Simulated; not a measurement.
**ZrSi2P4 monolayer in a perpendicular field**

Aim: how the ZrSi2P4 monolayer screens a field along its normal, and what the field does to its bands. A positive field points along +c.

Calculated with an electronic-structure code; plane-wave DFT, PBE-D3(BJ), built-in PAW.

**1. The structure**

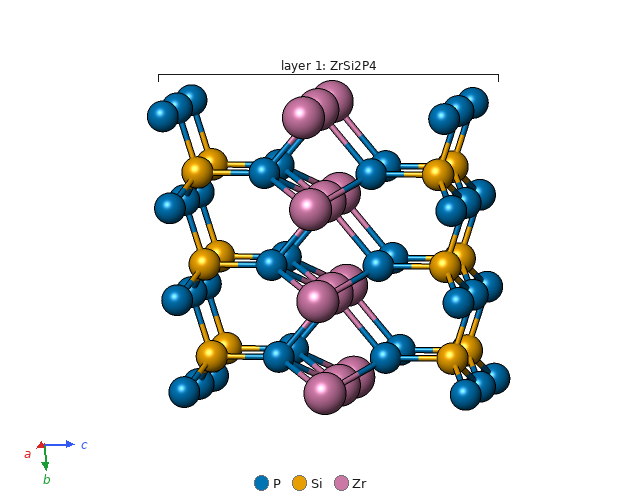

The cell as given, from the side, with the c axis across the page (phosphorus blue, silicon orange, zirconium pink). 2×3×1 cells are drawn. Bonds to atoms that aren't drawn are left out. Some periodic images of atoms are drawn too.

The cell holds 7 atoms: 4 P, 2 Si and 1 Zr. Its edges and angles: a = 3.480 Å, b = 3.480 Å, c = 48.788 Å, α = 90.0°, β = 90.0°, γ = 120.0°. Vacuum lies along c.

**2. Relaxing the slab**

The starting cell is a guess, so the in-plane lattice and the atoms are relaxed first, with the slab cut off from its images along the normal.

input.yaml

```yaml
crystal:
  lattice:
    - [3.48, 0.0, 0.0]
    - [-1.74, 3.0137684052, 0.0]
    - [0.0, 0.0, 48.7875290589]
  atoms:
    - { symbol: P, position: [0.0, 0.0, 0.4089159747] }
    - { symbol: Si, position: [0.3333333333, 0.6666666667, 0.4221250417] }
    - { symbol: P, position: [0.3333333333, 0.6666666667, 0.465373799] }
    - { symbol: Zr, position: [0.0, 0.0, 0.5] }
    - { symbol: P, position: [0.3333333333, 0.6666666667, 0.534626201] }
    - { symbol: Si, position: [0.3333333333, 0.6666666667, 0.5778749583] }
    - { symbol: P, position: [0.0, 0.0, 0.5910840253] }
  periodic: [true, true, false]
kpoints:
  mp_grid: { grid: [12, 12, 1] }
hamiltonian:
  xc: pbe
  dispersion: d3bj
scf:
  occupations: { method: fermi_dirac, width: 0.05 }
  convergence: { dr2_threshold: 1.0e-09 }
relax:
  f_tol: 0.004
  max_steps: 90
  cell: {}
output:
  write_potential: true
  write_density: true
  volumetric_format: npy
```

Run with:

```console
dft run input.yaml --threads 2 --pin off --max-ram 3072MiB --backend cpu --events-out ev --progress --plain --runs-dir out
```

Numbers of over 12 decimals in the logs are rounded to 6 here.

Log:

```text
Warning: relax.cell: scf.convergence.dr2_threshold = 1e-9 eV is looser than the 1.96222022977e-10 eV advised for a relaxation that steers and ends on the stress (1e-10 eV for each atom of the cell: 7, times the square of relax.cell.stress_2d_tol = 0.05 N/m over 18.9 Å (the atoms' height at the walk's start and 5 Å past either face), 2.647e-2 GPa, over a crystal's default 0.05). What an SCF threshold leaves in a stress goes as its square root, and in the free energy as the threshold itself, and one threshold admits the most on a small cell: [figures from the program's tests cut] Set scf.convergence.dr2_threshold to 1.96222022977e-10 eV or tighter. [rest of the remark cut]
Engine: dft, aarch64-unknown-linux-gnu
Pseudopotentials: kind: paw
Pseudopotential: P, paw, valence charge 5, recommended cutoff 420 eV (normal), P.paw
Pseudopotential: Si, paw, valence charge 4, recommended cutoff 420 eV (normal), Si.paw
Pseudopotential: Zr, paw, valence charge 12, recommended cutoff 420 eV (normal), Zr.paw
Functional definition: PBE
  parameter kappa = 0.804
  parameter beta = 0.066725
  exchange = pbe_x(kappa = kappa, mu = beta*pi^2/3)
  correlation = pbe_c(beta = beta)
Crystal: 7 atoms, lattice volume = 511.679 Å³
Basis set: ecut = 420 eV, 9937 PW (Γ), exchange–correlation on 48×48×720 points (8 copies of the dense FFT grid, shifted against one another)
Bands: 27, of which v1, the nominal top of the filled ones, is band 20 counted from 1 (19 counted from 0)
Symmetry: 12 space group operations
Space group: P-6m2 (ITA 187), of the structure as read, at distance tolerance 8.0e-5 Å
k-points: 19 of 144 (time reversal used)
Non-local potential: P, projectors of the file, l = 0: 2, l = 1: 2, l = 2: 2
Non-local potential: Si, projectors of the file, l = 0: 2, l = 1: 2, l = 2: 2
Non-local potential: Zr, projectors of the file, l = 0: 3, l = 1: 2, l = 2: 2, l = 3: 2
PAW form: soft (Blöchl's): semilocal exchange-correlation on the pseudo side does not see the compensation charge
PAW one-centre angular grid: P, 110 points (default); XC on 64 Gauss nodes
PAW one-centre angular grid: Si, 110 points (default); XC on 64 Gauss nodes
PAW one-centre angular grid: Zr, 590 points (default); XC on 64 Gauss nodes
Initial density: superposition of atomic densities (neutral atoms: chi_scale 0, normalization atom), corrected by the library's trained network
Initial wavefunctions: pseudopotential atomic-orbital guess
Functional: x = pbe(κ = 0.804, μ = 0.219515), c = pbe(β = 0.066725)
SCF iter   1: F=—  HF=-8481.322027 eV  |F-HF|=—  |Δ(HF+E_count)|=         —  Δρ=3.58e-3  dr2=7.15e-1  ethr=1.77e-3  ⟨swp⟩=14.7  Hψ=4688  notcnv=0  defer=7
preconditioner: auto → LDOS  [metal: Δε(μ)=0.063 eV  Ē_g=8.145 eV  σ=0.050 eV  W_gap=0.31  n_scr=26 (ndim 8)  ℏωp=9.3 eV  f_vac=0.728  D(μ)=2.16/eV (n_scr^D=12)  β→1.0]
SCF iter   2: F=—  HF=-8481.315208 eV  |F-HF|=—  |Δ(HF+E_count)|=   6.82e-3  Δρ=3.39e-3  dr2=9.09e-1  ethr=1.77e-3  ⟨swp⟩=3.9  Hψ=1009  notcnv=0  defer=22
SCF iter   3: F=—  HF=-8481.254371 eV  |F-HF|=—  |Δ(HF+E_count)|=   6.08e-2  Δρ=6.16e-4  dr2=5.13e-3  ethr=1.77e-3  ⟨swp⟩=2.8  Hψ=754  notcnv=0  defer=22
SCF iter   4: F=—  HF=-8481.256325 eV  |F-HF|=—  |Δ(HF+E_count)|=   1.95e-3  Δρ=3.05e-4  dr2=1.98e-3  ethr=1.28e-5  ⟨swp⟩=3.9  Hψ=1469  notcnv=0  defer=19
SCF iter   5: F=—  HF=-8481.256099 eV  |F-HF|=—  |Δ(HF+E_count)|=   2.25e-4  Δρ=7.93e-5  dr2=8.43e-5  ethr=4.95e-6  ⟨swp⟩=3.0  Hψ=871  notcnv=0  defer=19
SCF iter   6: F=—  HF=-8481.256108 eV  |F-HF|=—  |Δ(HF+E_count)|=   8.66e-6  Δρ=4.77e-5  dr2=5.70e-5  ethr=2.11e-7  ⟨swp⟩=3.5  Hψ=1207  notcnv=0  defer=19
SCF iter   7: F=—  HF=-8481.256100 eV  |F-HF|=—  |Δ(HF+E_count)|=   8.34e-6  Δρ=1.97e-5  dr2=1.69e-5  ethr=1.43e-7  ⟨swp⟩=2.2  Hψ=680  notcnv=0  defer=19
SCF iter   8: F=—  HF=-8481.256099 eV  |F-HF|=—  |Δ(HF+E_count)|=   3.34e-7  Δρ=7.11e-6  dr2=1.79e-6  ethr=4.23e-8  ⟨swp⟩=2.9  Hψ=870  notcnv=0  defer=19
SCF iter   9: F=—  HF=-8481.256127 eV  |F-HF|=—  |Δ(HF+E_count)|=   2.73e-5  Δρ=3.54e-6  dr2=1.40e-7  ethr=4.48e-9  ⟨swp⟩=2.4  Hψ=868  notcnv=0  defer=19
SCF iter  10: F=—  HF=-8481.256127 eV  |F-HF|=—  |Δ(HF+E_count)|=   6.96e-9  Δρ=6.25e-7  dr2=3.14e-9  ethr=3.50e-10  ⟨swp⟩=3.4  Hψ=1163  notcnv=0  defer=19
SCF iter  11: F=-8481.256127 eV  HF=-8481.256127 eV  |F-HF|=1.84e-9  |Δ(HF+E_count)|=   3.18e-9  Δρ=1.72e-7  dr2=9.15e-10  ethr=2.50e-12  ⟨swp⟩=13.6  Hψ=4937  notcnv=0
SCF 1 converged in 11 iterations: F = -8481.256127 eV  dr2 = 9.15e-10
  greatest PAW one-centre occupation: 0.996 electrons in one spin orbital (limit 2), on the Zr atom at site 3 (counted from 0), in its partial waves of l = 0
relax step   1: F+E_penalty+E_count = -8481.25612652 eV  Δ(F+E_penalty+E_count) = +0.000e0 eV  max|allowed force component| = 3.531e0 eV/Å  Δτ_max = 0.0000 Å  P = +16.250 N/m  Ω = 511.679 Å³  fix = [c, alpha, beta]  reactions: c +0.000 N/m  (11 SCF iters, accepted)
Crystal: 7 atoms, lattice volume = 518.650 Å³
Basis set: ecut = 420 eV, 10069 PW (Γ), exchange–correlation on 48×48×720 points (8 copies of the dense FFT grid, shifted against one another)
Initial density: handed on by an earlier stage of this run
Initial wavefunctions: those handed on with the density
iter 1 solved again at ethr=1.31e-3 eV; its pass at ethr=3.10e-3 eV (dr2=5.23e-1 eV) is discarded
SCF iter   1: F=—  HF=-8482.907995 eV  |F-HF|=—  |Δ(HF+E_count)|=         —  Δρ=6.41e-3  dr2=5.00e-1  ethr=1.31e-3  ⟨swp⟩=1.8  Hψ=4975  notcnv=0
preconditioner: auto → LDOS  [insulator: Δε(μ)=0.133 eV  Ē_g=8.014 eV  σ=0.050 eV  W_gap=0.55  n_scr=26 (ndim 8)  ℏωp=9.2 eV  f_vac=0.722  D(μ)=1.41/eV (n_scr^D=10)  ε∞_Penn≈2.3  β→1.0]
SCF iter   2: F=—  HF=-8483.025525 eV  |F-HF|=—  |Δ(HF+E_count)|=   1.18e-1  Δρ=5.85e-3  dr2=1.08e0  ethr=1.25e-3  ⟨swp⟩=5.6  Hψ=1560  notcnv=0
SCF iter   3: F=—  HF=-8482.813836 eV  |F-HF|=—  |Δ(HF+E_count)|=   2.12e-1  Δρ=1.11e-3  dr2=2.01e-2  ethr=1.25e-3  ⟨swp⟩=3.9  Hψ=1204  notcnv=0  defer=19
SCF iter   4: F=—  HF=-8482.810865 eV  |F-HF|=—  |Δ(HF+E_count)|=   2.97e-3  Δρ=3.83e-4  dr2=3.38e-3  ethr=5.02e-5  ⟨swp⟩=3.4  Hψ=1193  notcnv=0  defer=20
SCF iter   5: F=—  HF=-8482.810628 eV  |F-HF|=—  |Δ(HF+E_count)|=   2.37e-4  Δρ=1.04e-4  dr2=8.04e-5  ethr=8.45e-6  ⟨swp⟩=2.9  Hψ=840  notcnv=0  defer=20
SCF iter   6: F=—  HF=-8482.810713 eV  |F-HF|=—  |Δ(HF+E_count)|=   8.50e-5  Δρ=3.59e-5  dr2=6.42e-6  ethr=2.01e-7  ⟨swp⟩=3.3  Hψ=1163  notcnv=0  defer=20
SCF iter   7: F=—  HF=-8482.810720 eV  |F-HF|=—  |Δ(HF+E_count)|=   7.48e-6  Δρ=9.74e-6  dr2=5.20e-7  ethr=1.60e-8  ⟨swp⟩=3.2  Hψ=1090  notcnv=0  defer=20
[...]
preconditioner: auto → LDOS  [metal: Δε(μ)=0.037 eV  Ē_g=7.819 eV  σ=0.050 eV  W_gap=0.18  n_scr=26 (ndim 8)  ℏωp=9.1 eV  f_vac=0.714  D(μ)=1.70/eV (n_scr^D=10)  β→1.0]
SCF iter   2: F=—  HF=-8483.103854 eV  |F-HF|=—  |Δ(HF+E_count)|=   2.37e-2  Δρ=2.63e-3  dr2=4.34e-1  ethr=7.46e-4  ⟨swp⟩=5.1  Hψ=1224  notcnv=0  defer=5
SCF iter   3: F=—  HF=-8483.055811 eV  |F-HF|=—  |Δ(HF+E_count)|=   4.80e-2  Δρ=1.27e-3  dr2=5.57e-2  ethr=7.46e-4  ⟨swp⟩=4.3  Hψ=1185  notcnv=0  defer=28
SCF iter   4: F=—  HF=-8483.047352 eV  |F-HF|=—  |Δ(HF+E_count)|=   8.46e-3  Δρ=2.88e-4  dr2=1.66e-3  ethr=1.39e-4  ⟨swp⟩=3.1  Hψ=964  notcnv=0  defer=29
SCF iter   5: F=—  HF=-8483.047311 eV  |F-HF|=—  |Δ(HF+E_count)|=   4.13e-5  Δρ=7.59e-5  dr2=3.59e-5  ethr=4.16e-6  ⟨swp⟩=3.3  Hψ=936  notcnv=0  defer=29
SCF iter   6: F=—  HF=-8483.047320 eV  |F-HF|=—  |Δ(HF+E_count)|=   8.54e-6  Δρ=2.20e-5  dr2=2.49e-6  ethr=8.98e-8  ⟨swp⟩=3.3  Hψ=1112  notcnv=0  defer=29
SCF iter   7: F=—  HF=-8483.047345 eV  |F-HF|=—  |Δ(HF+E_count)|=   2.57e-5  Δρ=7.29e-6  dr2=3.58e-7  ethr=6.22e-9  ⟨swp⟩=3.2  Hψ=1121  notcnv=0  defer=29
SCF iter   8: F=—  HF=-8483.047346 eV  |F-HF|=—  |Δ(HF+E_count)|=   2.96e-7  Δρ=1.70e-6  dr2=1.88e-8  ethr=8.94e-10  ⟨swp⟩=3.4  Hψ=1097  notcnv=0  defer=29
SCF iter   9: F=-8483.047346 eV  HF=-8483.047346 eV  |F-HF|=7.67e-9  |Δ(HF+E_count)|=   1.66e-8  Δρ=4.13e-7  dr2=6.78e-10  ethr=2.50e-12  ⟨swp⟩=11.3  Hψ=5100  notcnv=0
SCF 3 converged in 9 iterations: F = -8483.047346 eV  dr2 = 6.78e-10
relax step   3: F+E_penalty+E_count = -8483.04734560 eV  Δ(F+E_penalty+E_count) = -2.366e-1 eV  max|allowed force component| = 2.528e-1 eV/Å  Δτ_max = 0.1942 Å  P = +1.587 N/m  Ω = 527.664 Å³  energy of the carried Pulay correction = -6.108e-4 eV  fix = [c, alpha, beta]  reactions: c +0.000 N/m  (9 SCF iters, accepted)
[...]
relax step   4: F+E_penalty+E_count = -8483.06795175 eV  Δ(F+E_penalty+E_count) = -2.061e-2 eV  max|allowed force component| = 1.333e-1 eV/Å  Δτ_max = 0.0531 Å  P = +0.042 N/m  Ω = 539.499 Å³  energy of the carried Pulay correction = -1.051e-3 eV  fix = [c, alpha, beta]  reactions: c +0.000 N/m  (9 SCF iters, accepted)
[...]
relax step   5: F+E_penalty+E_count = -8483.06935092 eV  Δ(F+E_penalty+E_count) = -1.399e-3 eV  max|allowed force component| = 1.336e-2 eV/Å  Δτ_max = 0.0111 Å  P = +0.034 N/m  Ω = 540.672 Å³  energy of the carried Pulay correction = -1.094e-3 eV  fix = [c, alpha, beta]  reactions: c +0.000 N/m  (8 SCF iters, accepted)
[...]
relax step   6: F+E_penalty+E_count = -8483.06938047 eV  Δ(F+E_penalty+E_count) = -2.955e-5 eV  max|allowed force component| = 1.097e-3 eV/Å  Δτ_max = 0.0023 Å  P = -0.010 N/m  Ω = 540.767 Å³  energy of the carried Pulay correction = -1.098e-3 eV  fix = [c, alpha, beta]  reactions: c -0.000 N/m  (7 SCF iters, accepted)
Initial wavefunctions: pseudopotential atomic-orbital guess (no wavefunctions were taken with the density)
iter 1 solved again at ethr=2.43e-7 eV; its pass at ethr=3.10e-3 eV (dr2=9.72e-5 eV) is discarded
SCF iter   1: F=—  HF=-8483.070913 eV  |F-HF|=—  |Δ(HF+E_count)|=         —  Δρ=2.93e-5  dr2=4.56e-7  ethr=2.43e-7  ⟨swp⟩=5.7  Hψ=6854  notcnv=0
SCF iter   2: F=—  HF=-8483.070969 eV  |F-HF|=—  |Δ(HF+E_count)|=   5.60e-5  Δρ=2.23e-6  dr2=3.44e-8  ethr=1.14e-9  ⟨swp⟩=3.8  Hψ=1377  notcnv=0
SCF iter   3: F=—  HF=-8483.070969 eV  |F-HF|=—  |Δ(HF+E_count)|=   1.05e-8  Δρ=1.17e-6  dr2=6.16e-8  ethr=8.61e-11  ⟨swp⟩=3.2  Hψ=1062  notcnv=0
SCF iter   4: F=—  HF=-8483.070969 eV  |F-HF|=—  |Δ(HF+E_count)|=   1.99e-9  Δρ=4.56e-7  dr2=6.67e-9  ethr=8.61e-11  ⟨swp⟩=2.7  Hψ=835  notcnv=0
SCF iter   5: F=-8483.070969 eV  HF=-8483.070969 eV  |F-HF|=6.89e-10  |Δ(HF+E_count)|=  2.56e-10  Δρ=7.95e-8  dr2=1.48e-10  ethr=2.50e-12  ⟨swp⟩=13.6  Hψ=5162  notcnv=0
SCF 7 converged in 5 iterations: F = -8483.070969 eV  dr2 = 1.48e-10
relax step   7: F+E_penalty+E_count = -8483.07096891 eV  Δ(F+E_penalty+E_count) = -1.588e-3 eV  max|allowed force component| = 1.320e-3 eV/Å  Δτ_max = 0.0000 Å  P = +0.021 N/m  Ω = 540.767 Å³  fix = [c, alpha, beta]  reactions: c +0.000 N/m  stress off target by 2.12e-2 N/m on what of the cell is left free  SCF on the basis re-selected at this cell (its energy is not comparable with the rows above)  (5 SCF iters)
basis re-selected at this cell: Δ(F+E_penalty+E_count) = -1.588e-3 eV, ΔP = +0.031 N/m vs the last step (what re-selecting the basis moved, of the pressure what is left beyond the Pulay correction that the steps carried, after the strain that the cell walked since its last selection, with what the two solves' SCF thresholds leave and, on support functions, any second-order correction that the steps lacked; it is no m [...]
SCF converged after 5 iterations
Free energy (F): -8483.070969 eV
Harris-Foulkes:  -8483.070969 eV  (|F-HF|=6.89e-10)
Internal energy: -8483.058760 eV  (E = F + TS)
E sigma→0 (E₀):  -8483.064864 eV
Entropy (-TS):   -0.012209 eV (-1.744 meV/atom)
Fermi energy:    -5.542728 eV
--- Per-component energies (eV) ---
  E_band       = -636.232142
  E_kinetic    = 699.220192
  E_local      = -114261.173153  (includes V_loc(G=0)·N_el)
  E_nonlocal   = 266.198284
  E_hartree    = 56652.210468
  E_xc         = -519.727176
  E_vxc        = -529.636624  (∫ρ·V_xc dr)
  E_paw        = -6256.854503  (= ΣΔE_a)
  E_vpaw       = -115.263867  (= ΣTr[D̂ρ^β])
  E_aug_tail   = 0.000050  (compensation charges beyond the density's cutoff)
  E_ewald      = 54939.373912
  E_disp       = -2.306833  (pairwise vdW)
  E_smearing   = -0.012209  (= −TS)
  E_closure    = -0.000000  (closes the sum)
  Σ components = -8483.070969   (vs F -8483.070969, Δ=0.00e0)
--- Forces (eV/Å), atoms counted from 1 ---
  atom   1  P      0.00000000    -0.00000000     0.00131961
  atom   2  Si     0.00000000     0.00000000    -0.00108728
  atom   3  P     -0.00000000    -0.00000000     0.00072750
  atom   4  Zr     0.00000000    -0.00000000     0.00000000
  atom   5  P     -0.00000000    -0.00000000    -0.00072750
  atom   6  Si    -0.00000000     0.00000000     0.00108728
  atom   7  P      0.00000000    -0.00000000    -0.00131961
  max |Σ_I F_I| component: 5.09e-16 eV/Å
--- 2D stress c σ (N/m, compression-positive) ---
        0.021164       0.000000       0.000000
        0.000000       0.021164       0.000000
        0.000000       0.000000       0.000000
  P = ½ c Tr σ = 0.0212 N/m
--- Band table (eV; the first three rows and the last of 19) ---
  k-point 0: bands = [... 16 lower, -6.5225, -6.4497, -5.5063, -5.5063, -4.8394, -2.9741, -2.8381, -2.6382, ... 3 higher]
  k-point 1: bands = [... 16 lower, -6.5279, -6.4882, -5.6833, -5.6417, -4.7903, -2.8834, -2.8543, -2.4836, ... 3 higher]
  k-point 2: bands = [... 16 lower, -6.6410, -6.3629, -6.1489, -5.9651, -4.8958, -3.2535, -3.1661, -2.2980, ... 3 higher]
  k-point 18: bands = [... 16 lower, -8.0328, -7.9032, -6.6961, -5.9567, -4.2395, -3.2896, -3.2822, -2.6600, ... 3 higher]
  the weakly bound empty levels are not read free of the cell's end (no_gap_told)
--- Relaxed structure (6 steps of the walk, 6 accepted, 1 SCFs on fresh bases) ---
  F+E_penalty+E_count = -8483.07096891 eV   max|allowed force component| = 1.320e-3 eV/Å   (the final SCF, on the basis selected at the relaxed cell)
  cell:  # Å, volume = 540.7667 Å³
    - [3.577546, 0, 0.0]
    - [-1.788773, 3.098246, 0.0]
    - [0.0, 0.0, 48.7875290589]
  atoms:
    - { symbol: P, position: [1.0573552618554972e-17, -5.1357255561990634e-17, 0.402067] }
    - { symbol: Si, position: [0.333333, 0.666667, 0.422201] }
    - { symbol: P, position: [0.333333, 0.666667, 0.467876] }
    - { symbol: Zr, position: [1.0573552618555002e-17, -5.1357255561990634e-17, 0.5] }
    - { symbol: P, position: [0.333333, 0.666667, 0.532124] }
    - { symbol: Si, position: [0.333333, 0.666667, 0.577799] }
    - { symbol: P, position: [1.0573552618554972e-17, -5.1357255561990634e-17, 0.597933] }
```

Wall time 1.9 min (2 threads of Arm Neoverse V1, shared host); peak memory 0.76 GiB; 3.7 min of CPU time.

Step by step:

| step | energy less that of the first step (eV) | largest force component (eV/Å) | volume (Å³) |
| --- | --- | --- | --- |
| 1 | 0.0000 | 3.5313 | 511.68 |
| 2 | -1.5546 | 1.2657 | 518.65 |
| 3 | -1.7912 | 0.2528 | 527.66 |
| 4 | -1.8118 | 0.1333 | 539.50 |
| 5 | -1.8132 | 0.0134 | 540.67 |
| 6 | -1.8133 | 0.0011 | 540.77 |
| 7* | -1.8148 | 0.0013 | 540.77 |

Relaxation steps marked * repeat the geometry before them on a plane-wave basis chosen anew for their cell, so energy and pressure can jump there.

The run keeps the 12 symmetry operations that it works with, so distortions that break them were not tested.

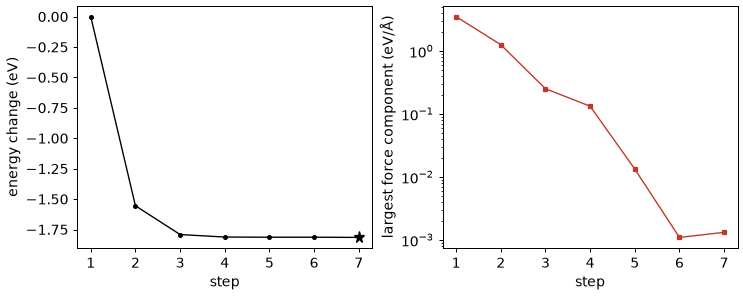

Energy and largest force along the relaxation. Stars mark steps on a basis chosen anew.

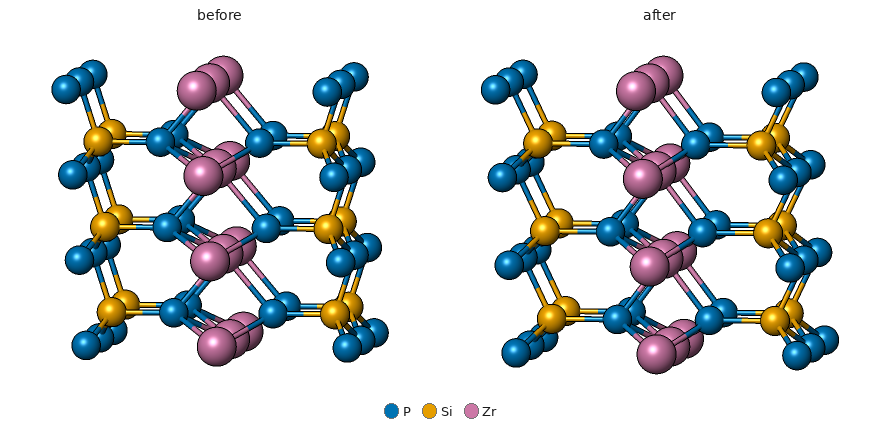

The structure before and after the relaxation, drawn at the same scale. Bonds to atoms that aren't drawn are left out.

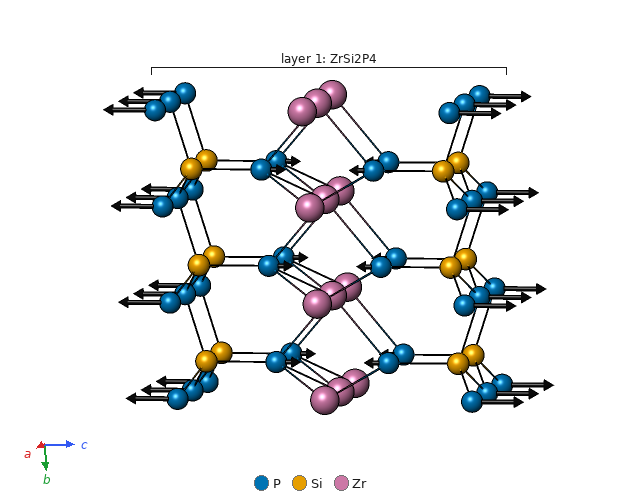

Displacements in the relaxation, exaggerated, measured against the changing cell; the longest in the cell stands for 0.33 Å. Bonds to atoms that aren't drawn are left out. 2×3×1 cells are drawn. Some periodic images of atoms are drawn too.

| cell as run | before | after | change |
| --- | --- | --- | --- |
| a (Å) | 3.480 | 3.578 | +2.8 % |
| b (Å) | 3.480 | 3.578 | +2.8 % |

The atoms that moved most (Å, along periodic axes as changes of fractional coordinates times the final cell, across vacuum about the mean position):

| atom | dx | dy | dz | length |
| --- | --- | --- | --- | --- |
| P7 | 0.000 | 0.000 | 0.334 | 0.334 |
| P1 | 0.000 | 0.000 | -0.334 | 0.334 |
| P3 | 0.000 | 0.000 | 0.122 | 0.122 |
| P5 | 0.000 | 0.000 | -0.122 | 0.122 |

This step gave:

```
energy at zero smearing : -8483.0649 eV
```

The lattice constant a goes from 3.480 to 3.578 Å.

(Continued in part 2 of 2.)

[Logs are printed without paths, hosts, clocks, repeated set-up lines and the standing remarks that a program may print on its own settings, such as how far it seeks lower states.]

[Hosts, paths, dates, database ids (printed as entryN), source tags and the programs' standing remarks are cut or masked in the printed files.]

[Maps of the electrostatic potential energy from the program leave out the sawtooth potential of an applied field or a dipole correction, so their vacuum need not be flat; planar profiles and work functions include it.]
